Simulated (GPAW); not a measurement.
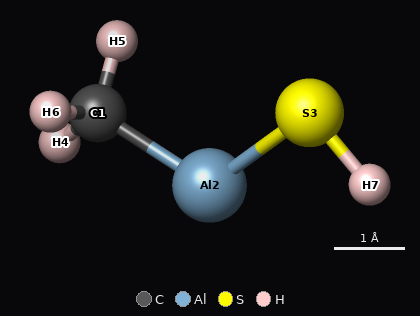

**Figure 1.** The input geometry (ball-and-stick view, seen at a tilt; atoms are numbered from 1 in the order of the input). Sticks mark near contacts. Bond lengths as drawn: Al–C 1.96 Å, Al–S 2.21 Å, C–H 1.09 to 1.10 Å and H–S 1.34 Å.

**Property calculation of CH4AlS (part 1 of 2)**

The run: property calculation of CH4AlS, multiplicity 2, SMILES [CH3][Al][SH]. Method and program: PBE/dzp, UKS, scalar-relativistic datasets (GPAW 26.7.0).

The geometry comes from this level: PBE0-D4/def2-TZVP.

**Input (CH4AlS_sp.py)**
```python
import numpy as np
from ase import Atoms
from ase.units import Debye
from gpaw import GPAW

# Geometry
atoms = Atoms("CAlSHHHH",
    positions=[[ -1.011400,   0.583000,  -0.368800],
               [  0.014000,  -0.910400,   0.391000],
               [  2.199200,  -0.612300,   0.442400],
               [ -2.033800,   0.306500,  -0.631500],
               [ -0.508000,   0.962400,  -1.263500],
               [ -1.056800,   1.397900,   0.361400],
               [  2.458000,  -1.795100,   1.023300]])
atoms.center(vacuum=4.5)
atoms.set_initial_magnetic_moments([0.333333, 0.333333, 0.333333, 0.0, 0.0, 0.0, 0.0])

# DFT calculator
calc = GPAW(mode="lcao",
            occupations={"name": "fermi-dirac", "width": 0.02, "fixmagmom": True},
            symmetry="off",
            maxiter=100,
            basis="dzp",
            xc="PBE",
            h=0.2,
            txt="-")
atoms.calc = calc

energy = atoms.get_potential_energy()
print(f"Energy: {energy:.5f} eV")
forces = atoms.get_forces()
print("Forces (eV/Ang)")
for symbol, f in zip(atoms.symbols, forces):
    print(f'{symbol:2} {f[0]:9.4f} {f[1]:9.4f} {f[2]:9.4f}')
dipole = atoms.get_dipole_moment() / Debye
print(f"Dipole                  {np.linalg.norm(dipole):.3f} D")
```

Command:
```bash
OMP_NUM_THREADS=1 python CH4AlS_sp.py
```

**Log**
```
__  _  _
 | _ |_)|_||  |
 |__||  | ||/\| - 26.7.0

units:  Angstrom and eV
cores:  1
OpenMP: False

Versions:
  Python: 3.12.14
  ASE:    3.29.0
  Numpy:  2.5.5
  Scipy:  1.18.1
  Libxc:  7.0.0

        _gpaw.cpython-312-aarch64-linux-gnu.so

Input parameters:
  mode=LCAO(),
  basis={'default': 'dzp'},
  h=0.2,
  maxiter=100,
  occupations=Occupations(name='fermi-dirac', width=0.02, fixmagmom=True),
  symmetry=Symmetry(point_group=False, time_reversal=False),
  xc=XC(name='PBE')
        .--------------------------------.
       /|                                |
      / |                                |
     /  |                                |
    /   |                                |
   /    |                                |
  /     |                                |
 *      |                                |
 |      |                                |
 |      |          H                     |
 |      |         C Al    H              |
 |      |       H   H                    |
 |      |                                |
 |      |                                |
 |      .--------------------------------.
 |     /                                /
 |    /                                /
 |   /                                /
 |  /                                /
 | /                                /
 |/                                /
 *--------------------------------*

Atoms  # Å, Bohr magnetons
|   | symbol |        x |        y |        z |    initial magnetic moments |
|---|--------|----------|----------|----------|-----------------------------|
| 0 |      C | 5.522400 | 6.878100 | 5.394700 | ( 0.0000,  0.0000,  0.3333) |
| 1 |     Al | 6.547800 | 5.384700 | 6.154500 | ( 0.0000,  0.0000,  0.3333) |
| 2 |      S | 8.733000 | 5.682800 | 6.205900 | ( 0.0000,  0.0000,  0.3333) |
| 3 |      H | 4.500000 | 6.601600 | 5.132000 | ( 0.0000,  0.0000,  0.0000) |
| 4 |      H | 6.025800 | 7.257500 | 4.500000 | ( 0.0000,  0.0000,  0.0000) |
| 5 |      H | 5.477000 | 7.693000 | 6.124900 | ( 0.0000,  0.0000,  0.0000) |
| 6 |      H | 8.991800 | 4.500000 | 6.786800 | ( 0.0000,  0.0000,  0.0000) |

Unit cell  # Å
| periodic |         x |         y |         z |   lengths |    angles |
|----------|-----------|-----------|-----------|-----------|-----------|
|       no | 13.491800 |  0.000000 |  0.000000 | 13.491800 | 90.000000 |
|       no |  0.000000 | 12.193000 |  0.000000 | 12.193000 | 90.000000 |
|       no |  0.000000 |  0.000000 | 11.286800 | 11.286800 | 90.000000 |

Number of symmetries: 1
Symmetry operations  # r_c * U_cc + t_c -> r_c
|   | kind |            matrix            |
|---|------|------------------------------|
| 0 |  E   |  1, 0, 0,  0, 1, 0,  0, 0, 1 |

BZ-sampling:
  Number of BZ points: 1
  Number of IBZ points: 1

  Monkhorst-Pack size: [1, 1, 1]
  Monkhorst-Pack shift: [0, 0, 0]

K-points  # in reciprocal-cell coordinates
|   |                                coordinates |     weight |
|---|--------------------------------------------|------------|
| 0 | (  0.00000000,   0.00000000,   0.00000000) | 1.00000000 |

basis functions: 59
Spin-components: 2 (collinear spins)
Bands:           15
Projectors:      27
Spin-degeneracy: 1
Datatype:        <class 'float'>

  Storage: CPU
  Wave functions: 14_160 bytes (14_160 per core)

Parallelization:
  kpt:    1
  domain: 1
  band:   1

Density:
  Valence electrons: 17.0
  Components: 2
  Grid points: [68 60 56]
  Charge: 0.0  # |e|

Potential:
  Grid points: [68 60 56]

species:
  C:
    name:    Carbon
    Z:       6.0
    valence: 4
    core:    2
    charge:  0.0  # [|e|]
    file:    C.PBE.gz
    compensation charges:
      type: gauss
      rc: 0.20  # [Å]
      lmax: 2
    cutoffs:
      filter: 1.14  # [Å]
      core: 1.14  # [Å]
    projectors
    | kind |    occ | energy [eV] | rcut [Å] |
    |------|--------|-------------|----------|
    |   2s |  2.000 |     -13.751 |    0.635 |
    |   2p |  2.000 |      -5.284 |    0.635 |
    |    s |        |      13.461 |    0.635 |
    |    p |        |      21.927 |    0.635 |
    |    d |        |       0.000 |    0.635 |

    LCAO basis set for C:
      Name: dzp
      File: C.dzp.basis.gz
      Number of radial functions: 5
      Number of spherical harmonics: 13
        l=0, rc=5.5469 Bohr: 2s-sz confined orbital
        l=1, rc=6.6719 Bohr: 2p-sz confined orbital
        l=0, rc=3.0312 Bohr: 2s-dz split-valence wave
        l=1, rc=3.7500 Bohr: 2p-dz split-valence wave
        l=2, rc=6.6719 Bohr: d-type Gaussian polarization
      Number of RI-basis functions 0

  Al:
    name:    Aluminium
    Z:       13.0
    valence: 3
    core:    10
    charge:  0.0  # [|e|]
    file:    Al.PBE.gz
    compensation charges:
      type: gauss
      rc: 0.34  # [Å]
      lmax: 2
    cutoffs:
      filter: 1.91  # [Å]
      core: 2.36  # [Å]
    projectors
    | kind |    occ | energy [eV] | rcut [Å] |
    |------|--------|-------------|----------|
    |   3s |  2.000 |      -7.753 |    1.085 |
    |   3p |  1.000 |      -2.712 |    1.085 |
    |    s |        |      19.459 |    1.085 |
    |    p |        |      24.499 |    1.085 |
    |    d |        |       0.000 |    1.085 |

    LCAO basis set for Al:
      Name: dzp
      File: Al.dzp.basis.gz
      Number of radial functions: 5
      Number of spherical harmonics: 13
        l=0, rc=7.8750 Bohr: 3s-sz confined orbital
        l=1, rc=10.4219 Bohr: 3p-sz confined orbital
        l=0, rc=4.6094 Bohr: 3s-dz split-valence wave
        l=1, rc=6.2812 Bohr: 3p-dz split-valence wave
        l=2, rc=10.4219 Bohr: d-type Gaussian polarization
      Number of RI-basis functions 0

  S:
    name:    Sulfur
    Z:       16.0
    valence: 6
    core:    10
    charge:  0.0  # [|e|]
    file:    S.PBE.gz
    compensation charges:
      type: gauss
      rc: 0.24  # [Å]
      lmax: 2
    cutoffs:
      filter: 1.77  # [Å]
      core: 1.66  # [Å]
    projectors
    | kind |    occ | energy [eV] | rcut [Å] |
    |------|--------|-------------|----------|
    |   3s |  2.000 |     -17.254 |    0.974 |
    |   3p |  4.000 |      -7.008 |    0.979 |
    |    s |        |       9.957 |    0.974 |
    |    p |        |      20.203 |    0.979 |
    |    d |        |       0.000 |    0.900 |

    LCAO basis set for S:
      Name: dzp
      File: S.dzp.basis.gz
      Number of radial functions: 5
      Number of spherical harmonics: 13
        l=0, rc=5.5156 Bohr: 3s-sz confined orbital
        l=1, rc=6.9375 Bohr: 3p-sz confined orbital
        l=0, rc=3.0469 Bohr: 3s-dz split-valence wave
        l=1, rc=3.9375 Bohr: 3p-dz split-valence wave
        l=2, rc=6.9375 Bohr: d-type Gaussian polarization
      Number of RI-basis functions 0

  H:
    name:    Hydrogen
    Z:       1.0
    valence: 1
    core:    0
    charge:  0.0  # [|e|]
    file:    H.PBE.gz
    compensation charges:
      type: gauss
      rc: 0.15  # [Å]
      lmax: 2
    cutoffs:
      filter: 0.85  # [Å]
      core: 0.53  # [Å]
    projectors
    | kind |    occ | energy [eV] | rcut [Å] |
    |------|--------|-------------|----------|
    |   1s |  1.000 |      -6.494 |    0.476 |
    |    s |        |      20.717 |    0.476 |
    |    p |        |       0.000 |    0.476 |

    LCAO basis set for H:
      Name: dzp
      File: H.dzp.basis.gz
      Number of radial functions: 3
      Number of spherical harmonics: 5
        l=0, rc=6.4219 Bohr: 1s-sz confined orbital
        l=0, rc=3.6094 Bohr: 1s-dz split-valence wave
        l=1, rc=6.4219 Bohr: p-type Gaussian polarization
      Number of RI-basis functions 0

Reference energy: -18538.631927  # eV

eigensolver:
  <gpaw.new.lcao.eigensolver.LCAOEigensolver object at 0xf1dd4e53bf80>
density mixing:
  MSR1-Mixer
  Pratt-step length: 0.05
  Maximum mixing coefficient: 0.75
  Old densities: 10
  SVD Regularization: 0.005
  Good broyden scale: 1.0
  Trust region scale: 1.0
  Backstep threshold: 4.0
  History deletion threshold: 6.0
  Fourier metric: weight=20.0, sigma=0.015

occupation numbers:
  Fixed magnetic moment: 1.000
  Fermi-Dirac:
    width: 0.0200  # eV

FastPoissonSolver using
    Stencil: 6*3+1=19 point O(h^6) finite-difference Laplacian
    FFT axes: []
    FST axes: [np.int64(2), np.int64(1), np.int64(0)]

xc functional:
  name: PBE with 2 nearest neighbor stencil
interpolation: tri-quintic # 5. degree polynomial

        .--------------------------------.
       /|                                |
      / |                                |
     /  |                                |
    /   |                                |
   /    |                                |
  /     |                                |
 *      |                                |
 |      |                                |
 |      |          H                     |
 |      |         C Al    H              |
 |      |       H   H                    |
 |      |                                |
 |      |                                |
 |      .--------------------------------.
 |     /                                /
 |    /                                /
 |   /                                /
 |  /                                /
 | /                                /
 |/                                /
 *--------------------------------*
```

Timing: the GPAW run behind this (7 atoms in its input) needed 14 s of wall time on one thread of Arm Neoverse V2. The host was shared with other jobs, which can slow a run.
